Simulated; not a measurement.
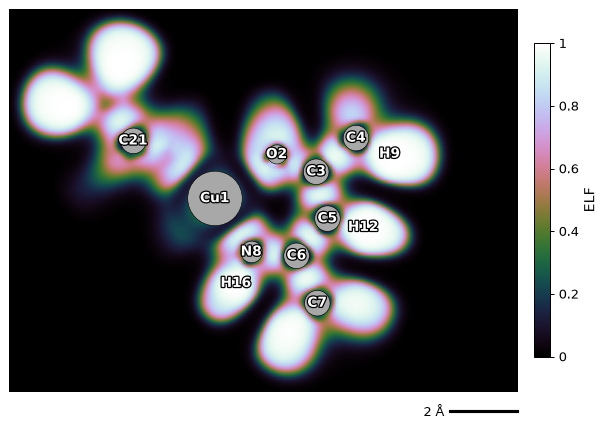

*C10H16CuN2O2 (cis-Cu(acnac)2) (charge −1). ELF on the plane of atoms C5, C6 and N8. Grey discs cover the atomic cores.*

Geometry: PBE-D4/def2-SVP.

Computed with an electronic-structure code, RKS PBE0-D4/def2-TZVP.

```yaml
atoms:
  - { symbol: Cu, position_ang: [-0.4890, 0.4639, 0.0566] }
  - { symbol: O, position_ang: [1.2179, 0.5835, -1.3871] }
  - { symbol: C, position_ang: [2.1770, 1.3832, -1.1895] }
  - { symbol: C, position_ang: [3.3203, 1.3242, -2.2162] }
  - { symbol: C, position_ang: [2.3236, 2.3080, -0.1196] }
  - { symbol: C, position_ang: [1.4403, 2.4752, 0.9872] }
  - { symbol: C, position_ang: [1.8449, 3.5087, 2.0317] }
  - { symbol: N, position_ang: [0.2903, 1.8328, 1.1429] }
  - { symbol: H, position_ang: [4.1202, 2.0749, -2.0484] }
  - { symbol: H, position_ang: [3.7723, 0.3089, -2.2001] }
  - { symbol: H, position_ang: [2.9031, 1.4616, -3.2367] }
  - { symbol: H, position_ang: [3.2380, 2.9220, -0.1110] }
  - { symbol: H, position_ang: [2.9456, 3.5568, 2.1637] }
  - { symbol: H, position_ang: [1.3875, 3.2790, 3.0175] }
  - { symbol: H, position_ang: [1.5080, 4.5282, 1.7372] }
  - { symbol: H, position_ang: [-0.1476, 2.0779, 2.0398] }
  - { symbol: O, position_ang: [-0.4814, -1.3298, 1.3928] }
  - { symbol: C, position_ang: [-1.2612, -2.3018, 1.1797] }
  - { symbol: C, position_ang: [-1.1219, -3.4952, 2.1393] }
  - { symbol: C, position_ang: [-2.2323, -2.4199, 0.1478] }
  - { symbol: C, position_ang: [-2.4551, -1.4964, -0.9155] }
  - { symbol: C, position_ang: [-3.3934, -1.9514, -2.0270] }
  - { symbol: N, position_ang: [-1.8714, -0.3104, -1.0215] }
  - { symbol: H, position_ang: [-1.8644, -4.3024, 1.9696] }
  - { symbol: H, position_ang: [-0.1003, -3.9224, 2.0429] }
  - { symbol: H, position_ang: [-1.2102, -3.1357, 3.1868] }
  - { symbol: H, position_ang: [-2.8169, -3.3530, 0.1146] }
  - { symbol: H, position_ang: [-4.2077, -2.5985, -1.6394] }
  - { symbol: H, position_ang: [-2.8456, -2.5418, -2.7955] }
  - { symbol: H, position_ang: [-3.8566, -1.0820, -2.5411] }
  - { symbol: H, position_ang: [-2.1341, 0.1517, -1.9013] }
```

Q: Describe what can be read from this map.

A: The plane passes through Cu, O, C, N and H nuclei. C–O (1.26 Å): the ELF peaks at about 0.85 between the atoms (a polar covalent bond). C–N (1.33 Å): the ELF peaks at about 0.90 between the atoms, as expected for localised, covalent bonding. C–C (1.42 Å): the ELF peaks at about 0.95 between the atoms: localised, covalent bonding. Cu–N (1.91 Å): the ELF peaks at about 0.90 in the valence shell of N, 0.6 Å from its nucleus, and is about 0.20 at the midpoint. Cu–O (2.24 Å): the ELF peaks at about 0.90 in the valence shell of O, 0.6 Å from its nucleus, and is about 0.10 at the midpoint.

The PBE0-D4/def2-TZVP single point behind this (31 atoms in its input) took 5.5 s (wall time) on one NVIDIA H100 GPU, with 2 threads of AMD EPYC 7R13. The command was `dft run in.yaml --threads 2 --pin off --events-out ev --progress --plain --max-ram 32768MiB --backend cuda --devices 0, --max-vram 18GiB`. The host and GPU were shared, and the program was a development build.
